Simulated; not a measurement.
C$_{12}$H$_{16}$O$_{32}$Ti$_{6}$ (Ti6O4(OH)4(O2CH)12), 66 atoms.

Geometry: PBE-D4/def2-SVP.

Method: RKS PBE0-D4/def2-SVP.

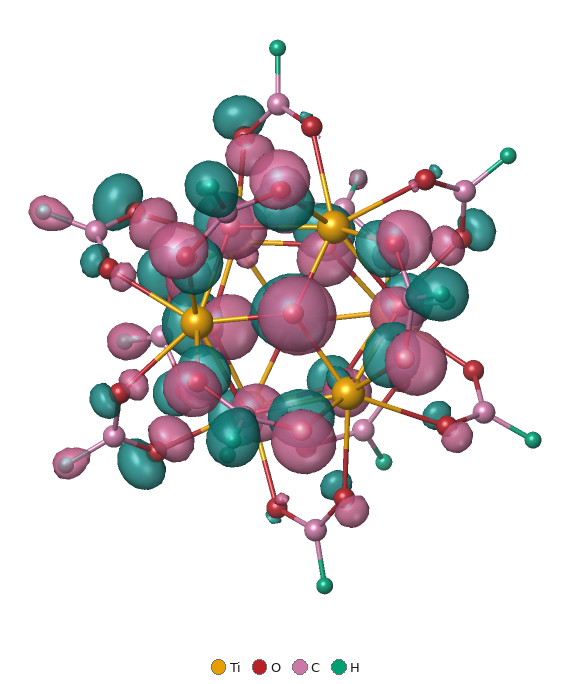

C$_{12}$H$_{16}$O$_{32}$Ti$_{6}$. The HOMO at ±0.08 Å⁻³ᐟ² (teal and pink are the two phases), seen at a tilt.

Where does this orbital lie, and at what energy?

Answer. No atom holds more than about 10 % of it (Hirshfeld); by element the shares are O 80 %, C 5 %, H 5 % and Ti 5 %. It is one of a degenerate set, so its orientation is arbitrary. Its energy is −8.06 eV.

The PBE0-D4/def2-SVP single point behind this (66 atoms in its input) took 9.5 s on one NVIDIA H100 GPU, with 11 threads of AMD EPYC 7R13. The host was shared, and the program was a development build.
